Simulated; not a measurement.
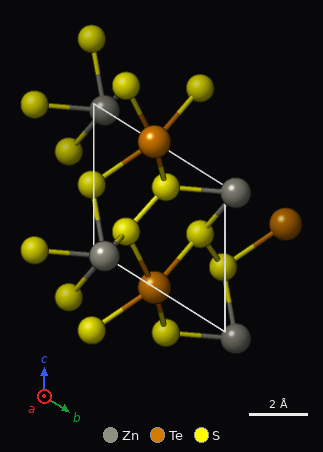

Solid ZnTeS$_{4}$ (built on the WOF4-79 type type), before the relaxation. Style: ball-and-stick. Shown: the cell of the calculation, along the a axis.

Method: DFT, r2SCAN+rVV10, plane waves, PAW.

The input:
```yaml
crystal:
  lattice:
    - [-3.0095796115, 3.0095796115, 3.4354033082]
    - [3.0095796115, -3.0095796115, 3.4354033082]
    - [3.0095796115, 3.0095796115, -3.4354033082]
  atoms:
    - { symbol: Zn, position: [0.0826905141, 0.0826905141, 0.0] }
    - { symbol: Te, position: [0.4629091927, 0.4629091927, 0.0] }
    - { symbol: S, position: [0.5498640773, 0.8112471043, 0.56436454] }
    - { symbol: S, position: [-0.0145004627, 0.5498640773, 0.738616973] }
    - { symbol: S, position: [0.8112471043, 0.2468825643, 0.261383027] }
    - { symbol: S, position: [0.2468825643, -0.0145004627, 0.43563546] }
kpoints:
  mp_grid: { grid: [6, 6, 6] }
hamiltonian:
  xc: r2scan
  dispersion: rvv10
scf:
  occupations: { method: fermi_dirac, width: 0.03 }
relax:
  f_tol: 0.01
  cell: {}
  max_steps: 120
output:
  write_density: true
  write_potential: true
  elf: true
  volumetric_format: npy
```

Launched with:
```bash
dft run input.yaml --threads 2 --pin off --max-ram 29491MiB --backend cpu --events-out ev --progress --plain --runs-dir out
```

Q: Where does the relaxation end?

A: After 4 accepted moves (5 points after the start) the energy has fallen by 4.7 meV per atom. Largest force component: 0.24 eV/Å at the start, 0.0044 eV/Å at the end. The pressure goes from 1.06 to 0.02 GPa. At 1 point the geometry stayed and the basis and grid were re-selected for the new cell (energy shift of 0.1 meV per atom at most each time). The largest move relative to the cell is that of Te2, 0.037 Å along [−1 −1 0]. Largest moves by element: Te 0.037 Å, S 0.034 Å, Zn 0.034 Å. Cell: a = b = c 5.470 → 5.519 Å (+0.9 %), α 113.2° → 113.1°, β 113.2° → 113.1°, γ 102.2° → 102.5°. Volume +2.8 %. Some distances before and after: Zn1–S3 2.506 → 2.531 Å, S3–S6 2.104 → 2.086 Å, Te2–S3 2.684 → 2.689 Å. Bond angles that change, for instance: S3–Zn1–S6 119.3° → 122.3°, S3–Te2–S6 161.0° → 163.3°. The space group stays I4 (No. 79). The run took 98 s on 2 threads of AMD EPYC 7R13 Processor (Zen 3), with other jobs on the host, peak memory 0.99 GiB.

Final geometry:

```xyz
6
Lattice="-3.0436 3.0436 3.4539 3.0436 -3.0436 3.4539 3.0436 3.0436 -3.4539" Properties=species:S:1:pos:R:3 pbc="T T T"
Zn    0.0000    0.0000    0.5376
Te    0.0000    0.0000    3.1607
S     2.5058    0.8936    2.7695
S     0.8936    3.5814    2.7695
S    -0.8936    2.5058    2.7695
S     3.5814   -0.8936    2.7695
```

After the run, drawn alike:

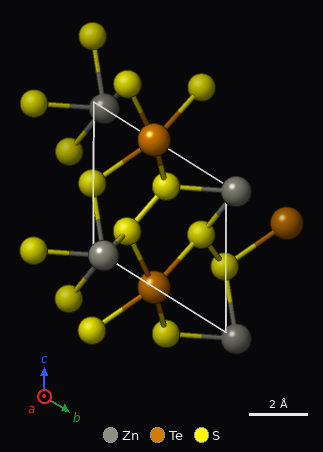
